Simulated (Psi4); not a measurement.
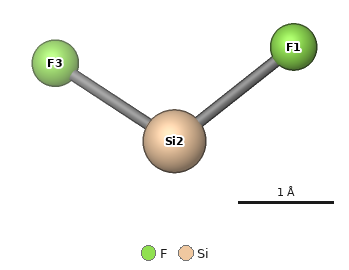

**Figure 1.** The structure as given in the input (ball-and-stick view, seen at an oblique angle; atoms are numbered from 1 in the order of the input). Bond lengths as drawn: F–Si 1.60 Å.

**Geometry relaxation, with input and output: SiF₂ (part 1 of 3)**

System: SiF₂, SMILES F[Si]F.
Method: M06-2X/cc-pVTZ, RKS (Psi4 1.11).

The geometry comes from this level: MMFF94 from SMILES.

### The input (run.py)
```python
import psi4
from rdkit import Chem
from rdkit.Chem import AllChem

psi4.set_memory('1600 MB')
psi4.set_num_threads(1)
psi4.core.set_output_file('output.dat', False)

rd = Chem.AddHs(Chem.MolFromSmiles('F[Si]F'))
AllChem.EmbedMolecule(rd, randomSeed=419)
AllChem.MMFFOptimizeMolecule(rd, maxIters=2000)
atoms = '\n'.join(Chem.MolToXYZBlock(rd).splitlines()[2:])
mol = psi4.geometry('0 1\n' + atoms + '')

psi4.set_options({
    'reference': 'rks',
    'geom_maxiter': 60,
})

E, wfn = psi4.optimize("m06-2x/cc-pVTZ", return_wfn=True)
print(f'total energy {E:.8f} hartree = {E * 27.211386:.5f} eV')
print(mol.to_string(dtype='xyz', units='Angstrom'))
for k, v in sorted(psi4.core.scalar_variables().items()):
    print(f'{k:45s} {v:18.10f}')
```

Hardware: 1 thread of Intel Xeon (Granite Rapids), 32 GiB of memory available, shared host.

Run as:
```bash
python run.py
```

### What the program printed
```
gradient() will perform analytic gradient computation.

   => Loading Basis Set <=

    Name: CC-PVTZ
    Role: ORBITAL
    Keyword: BASIS

         ---------------------------------------------------------
                                   SCF
                              RKS Reference
                        1 Threads,   1525 MiB Core
         ---------------------------------------------------------

  ==> Geometry <==

    Molecular point group: cs
    Full point group: Cs

    Geometry (in Angstrom), charge = 0, multiplicity = 1:

       Center              X                  Y                   Z               Mass
    ------------   -----------------  -----------------  -----------------  -----------------
         F           -1.303346492781    -0.396107090851     0.000000000000    18.998403162730
         SI           0.000119507219     0.538365909149     0.000000000000    27.976926534650
         F            1.303170507219    -0.396687090851     0.000000000000    18.998403162730

  Running in cs symmetry.

  Rotational constants: A =      1.19734  B =      0.26121  C =      0.21443 [cm^-1]
  Rotational constants: A =  35895.34324  B =   7830.85082  C =   6428.43687 [MHz]
  Nuclear repulsion =   99.591161089260879

  Charge       = 0
  Multiplicity = 1
  Electrons    = 32
  Nalpha       = 16
  Nbeta        = 16

  ==> Algorithm <==

  SCF Algorithm Type is DF.
  DIIS enabled.
  MOM disabled.
  Fractional occupation disabled.
  Guess Type is SAD.
  Energy threshold   = 1.00e-08
  Density threshold  = 1.00e-08
  Integral threshold = 1.00e-12

  ==> Primary Basis <==

  Basis Set: CC-PVTZ
    Blend: CC-PVTZ
    Number of shells: 32
    Number of basis functions: 94
    Number of Cartesian functions: 109
    Spherical Harmonics?: true
    Max angular momentum: 3

  ==> DFT Potential <==

   => LibXC <=

    Version 7.1.2

   => Composite Functional: M06-2X <=

    Deriv               =              1
    GGA                 =           TRUE
    Meta                =           TRUE

    Exchange Hybrid     =           TRUE
    MP2 Hybrid          =          FALSE

   => Exchange Functionals <=

    1.0000   XC_HYB_MGGA_X_M06_2X

   => Exact (HF) Exchange <=

    0.5400               HF

   => Correlation Functionals <=

    1.0000   XC_MGGA_C_M06_2X

   => LibXC Density Thresholds  <==

    XC_MGGA_C_M06_2X:  1.00E-12
    XC_HYB_MGGA_X_M06_2X:  1.00E-15

   => Molecular Quadrature <=

    Radial Scheme          =       TREUTLER
    Pruning Scheme         =           NONE
    Nuclear Scheme         =       TREUTLER

    Blocking Scheme        =         OCTREE
    BS radius alpha        =              1
    Pruning alpha          =              1
    Radial Points          =             75
    Spherical Points       =            302
    Total Points           =          65312
    Total Blocks           =            558
    Max Points             =            255
    Max Functions          =             94
    Weights Tolerance      =       1.00E-15

   => Loading Basis Set <=

    Name: (CC-PVTZ AUX)
    Role: JKFIT
    Keyword: DF_BASIS_SCF

  ==> Integral Setup <==

  DFHelper Memory: AOs need 0.020 GiB; user supplied 0.749 GiB.
  SCF_SUBTYPE=INCORE selected. In-core MEM_DF algorithm will be used.
  Using in-core AOs.

  ==> MemDFJK: Density-Fitted J/K Matrices <==

    J tasked:                   Yes
    K tasked:                   Yes
    wK tasked:                   No
    Memory [MiB]:               766
    Algorithm:                 Core
    Schwarz Cutoff:           1E-12
    Mask sparsity (%):       1.7202
    Fitting Condition:        1E-10

   => Auxiliary Basis Set <=

  Basis Set: (CC-PVTZ AUX)
    Blend: CC-PVTZ-JKFIT
    Number of shells: 87
    Number of basis functions: 279
    Number of Cartesian functions: 337
    Spherical Harmonics?: true
    Max angular momentum: 4

  Cached 100.0% of DFT collocation blocks in 0.369 [GiB].

  Minimum eigenvalue in the overlap matrix is 5.3974799190E-03.
  Reciprocal condition number of the overlap matrix is 1.4419311768E-03.
    Using symmetric orthogonalization.

  ==> Pre-Iterations <==

  SCF Guess: Superposition of Atomic Densities via on-the-fly atomic UHF (no occupation information).

   -------------------------
    Irrep   Nso     Nmo
   -------------------------
     A'        63      63
     A"        31      31
   -------------------------
    Total      94      94
   -------------------------

  ==> Iterations <==

                           Total Energy        Delta E     RMS |[F,P]|

   @DF-RKS iter SAD:  -488.59754513841597   -4.88598e+02   0.00000e+00
   @DF-RKS iter   1:  -489.21858308601009   -6.21038e-01   6.70014e-03 ADIIS/DIIS
   @DF-RKS iter   2:  -489.19335409688227    2.52290e-02   8.28355e-03 ADIIS/DIIS
   @DF-RKS iter   3:  -489.28188605181640   -8.85320e-02   3.81653e-04 ADIIS/DIIS
   @DF-RKS iter   4:  -489.28205621830568   -1.70166e-04   6.95631e-05 DIIS
   @DF-RKS iter   5:  -489.28206539493016   -9.17662e-06   6.95348e-06 DIIS
   @DF-RKS iter   6:  -489.28206548734187   -9.24117e-08   2.04858e-06 DIIS
   @DF-RKS iter   7:  -489.28206549497628   -7.63441e-09   3.49907e-07 DIIS
   @DF-RKS iter   8:  -489.28206549528153   -3.05249e-10   5.80019e-08 DIIS
   @DF-RKS iter   9:  -489.28206549529375   -1.22213e-11   9.28406e-09 DIIS
  Energy and wave function converged.

  ==> Post-Iterations <==

   Electrons on quadrature grid:
      Ntotal   =   31.9999662764 ; deviation = -3.372e-05

    Orbital Energies [Eh]
    ---------------------

    Doubly Occupied:

       1Ap   -67.113683     2Ap   -25.252210     3Ap   -25.252204
       4Ap    -5.629381     1App   -3.937701     5Ap    -3.936785
       6Ap    -3.934618     7Ap    -1.359036     8Ap    -1.342801
       9Ap    -0.664811    10Ap    -0.602266    11Ap    -0.570631
       2App   -0.565129     3App   -0.540788    12Ap    -0.530912
      13Ap    -0.338422

    Virtual:

       4App   -0.043170    14Ap     0.060675    15Ap     0.068520
      16Ap     0.216056     5App    0.265485    17Ap     0.271795
       6App    0.282543    18Ap     0.299758     7App    0.313622
      19Ap     0.356964    20Ap     0.419584    21Ap     0.493499
      22Ap     0.749708    23Ap     0.793569     8App    0.861642
      24Ap     0.887439     9App    0.899502    25Ap     0.902476
      10App    0.961098    11App    0.968324    12App    0.972674
      26Ap     0.976646    27Ap     1.000693    28Ap     1.057906
      29Ap     1.103759    13App    1.119231    30Ap     1.156630
      14App    1.165627    31Ap     1.330409    32Ap     1.365583
      33Ap     1.613323    34Ap     1.672833    15App    2.011612
      35Ap     2.042108    36Ap     2.063024    16App    2.082928
      37Ap     2.103301    17App    2.170792    18App    2.513625
      19App    2.524358    38Ap     2.555342    39Ap     2.580136
      40Ap     2.629693    41Ap     2.658276    42Ap     2.904122
      43Ap     3.249940    20App    4.703262    21App    4.716907
      44Ap     4.726136    45Ap     4.745042    46Ap     5.202738
      47Ap     5.206665    22App    6.868797    48Ap     6.868876
      23App    6.889785    24App    6.892069    49Ap     6.894700
      50Ap     6.894860    51Ap     6.898122    25App    6.903011
      52Ap     6.906501    53Ap     6.914273    26App    6.919269
      27App    6.923499    54Ap     6.959073    55Ap     6.960765
      28App    8.267418    56Ap     8.284445    57Ap     8.306336
      29App    8.344639    30App    8.537310    31App    8.569198
      58Ap     8.590683    59Ap     8.594406    60Ap     8.704769
      61Ap     8.731916    62Ap    10.915104    63Ap    11.019030

    Final Occupation by Irrep:
             Ap   App
    DOCC [    13,    3 ]
    NA   [    13,    3 ]
    NB   [    13,    3 ]

  @DF-RKS Final Energy:  -489.28206549529375

   => Energetics <=

    Nuclear Repulsion Energy =             99.5911610892608792
    One-Electron Energy =                -878.2388620501699279
    Two-Electron Energy =                 309.3052583508229532
    DFT Exchange-Correlation Energy =     -19.9396228852076050
    Empirical Dispersion Energy =           0.0000000000000000
    VV10 Nonlocal Energy =                  0.0000000000000000
    Total Energy =                       -489.2820654952937502

Computation Completed

Properties will be evaluated at   0.000000,   0.000000,   0.000000 [a0]

Properties computed using the SCF density matrix

 Multipole Moments:

 ------------------------------------------------------------------------------------
     Multipole            Electronic (a.u.)      Nuclear  (a.u.)        Total (a.u.)
 ------------------------------------------------------------------------------------

 L = 1.  Multiply by 2.5417464519 to convert [e a0] to [Debye]
 Dipole X            :         -0.0000977            0.0001686            0.0000710
 Dipole Y            :         -0.4349246            0.7596228            0.3246983
 Dipole Z            :          0.0000000            0.0000000            0.0000000
 Magnitude           :                                                    0.3246983

 ------------------------------------------------------------------------------------

	total time  =          3 seconds =       0.05 minutes

         ------------------------------------------------------------
                                   SCF GRAD
         ------------------------------------------------------------

  ==> Geometry <==

    Molecular point group: cs
    Full point group: Cs

    Geometry (in Angstrom), charge = 0, multiplicity = 1:

       Center              X                  Y                   Z               Mass
    ------------   -----------------  -----------------  -----------------  -----------------
         F           -1.303346492781    -0.396107090851     0.000000000000    18.998403162730
         SI           0.000119507219     0.538365909149     0.000000000000    27.976926534650
         F            1.303170507219    -0.396687090851     0.000000000000    18.998403162730

  Nuclear repulsion =   99.591161089260879

  ==> Basis Set <==

  Basis Set: CC-PVTZ
    Blend: CC-PVTZ
    Number of shells: 32
    Number of basis functions: 94
    Number of Cartesian functions: 109
    Spherical Harmonics?: true
    Max angular momentum: 3

  ==> DFJKGrad: Density-Fitted SCF Gradients <==

    Gradient:                    1
    J tasked:                  Yes
    K tasked:                  Yes
    wK tasked:                  No
    Integrals threads:           1
    Memory [MiB]:             1144
    Schwarz Cutoff:          1E-12
    Fitting Condition:       1E-10

   => Auxiliary Basis Set <=

  Basis Set: (CC-PVTZ AUX)
    Blend: CC-PVTZ-JKFIT
    Number of shells: 87
    Number of basis functions: 279
    Number of Cartesian functions: 337
    Spherical Harmonics?: true
    Max angular momentum: 4

   => Molecular Quadrature <=

    Radial Scheme          =       TREUTLER
    Pruning Scheme         =           NONE
    Nuclear Scheme         =       TREUTLER

    Blocking Scheme        =         OCTREE
    BS radius alpha        =              1
    Pruning alpha          =              1
    Radial Points          =             75
    Spherical Points       =            302
    Total Points           =          65312
    Total Blocks           =            558
    Max Points             =            255
    Max Functions          =             94
    Weights Tolerance      =       1.00E-15

  -Total Gradient:
     Atom            X                  Y                   Z
    ------   -----------------  -----------------  -----------------
       1       -0.006891536399     0.009118730013     0.000000000000
       2       -0.000004745493    -0.019362261156     0.000000000000
       3        0.006896028109     0.009115348435     0.000000000000

	total time  =          1 seconds =       0.02 minutes

    			-----------------------------------------

    			 OPTKING 3.0: for geometry optimizations

    			        with contributions from

    			-----------------------------------------

	                            ===> Fragment 1 <==

	 Z (Atomic Numbers)          Masses                          Geom
	       9.000000            18.998403         -2.46296792 -0.74853392  0.00000000
	      14.000000            27.976927          0.00022584  1.01736412  0.00000000
	       9.000000            18.998403          2.46263535 -0.74962996  0.00000000

	 - Coordinate -           - BOHR/RAD -       - ANG/DEG -
	 R(1,2)           =         3.030795           1.603828
	 R(2,3)           =         3.030797           1.603829
	 B(1,2,3)         =         1.897173         108.699986

	        --- Internal Coordinate Step in ANG or DEG, aJ/ANG or AJ/DEG ---
	-------------------------------------------------------------------------------
	           Coordinate      Previous         Force          Change          New
	           ----------      --------        ------          ------        ------
	               R(1,2)       1.60383       -0.00057       -0.00007       1.60376
	               R(2,3)       1.60383       -0.00057       -0.00007       1.60376
	             B(1,2,3)     108.69999       -0.00271       -7.99059     100.70939
	-------------------------------------------------------------------------------

	                                 ==> Convergence Check <==

	Measures of convergence in internal coordinates in au.

	Criteria marked as inactive (o), active & met (*), and active & unmet ( ).

	----------------------------------------------------------------------------------------------~
	   Step    Total Energy     Delta E     Max Force     RMS Force      Max Disp      RMS Disp   ~
	----------------------------------------------------------------------------------------------~
	  Convergence Criteria     1.00e-06 *    3.00e-04 *             o    1.20e-03 *             o~
	----------------------------------------------------------------------------------------------~
	     1    -489.28206550   -4.89e+02      3.56e-02      2.05e-02 o    1.39e-01      8.05e-02 o  ~
	----------------------------------------------------------------------------------------------

Next Geometry in Ang
	Fragment 1 (Ang)

	    F  -1.2350016003  -0.4256179266   0.0000000000
	   Si   0.0001328170   0.5973570070   0.0000000000
	    F   1.2348123049  -0.4261673530   0.0000000000

    Structure for next step:
    Molecular point group: cs
    Full point group: Cs

    Geometry (in Angstrom), charge = 0, multiplicity = 1:

    F           -1.235003411632    -0.433646166407     0.000000000000
    SI           0.000131005646     0.589328767137     0.000000000000
    F            1.234810493558    -0.434195592804     0.000000000000

gradient() will perform analytic gradient computation.

  ==> Geometry <==

    Molecular point group: cs
    Full point group: Cs

    Geometry (in Angstrom), charge = 0, multiplicity = 1:

       Center              X                  Y                   Z               Mass
    ------------   -----------------  -----------------  -----------------  -----------------
         F           -1.235003411632    -0.433646166407     0.000000000000    18.998403162730
         SI           0.000131005646     0.589328767137     0.000000000000    27.976926534650
         F            1.234810493558    -0.434195592804     0.000000000000    18.998403162730
```

Cost: the Psi4 run behind this (3 atoms in its input) took 16 s on one thread of Intel Xeon 6975P-C (Granite Rapids). The machine was shared with other jobs, which can slow a run.
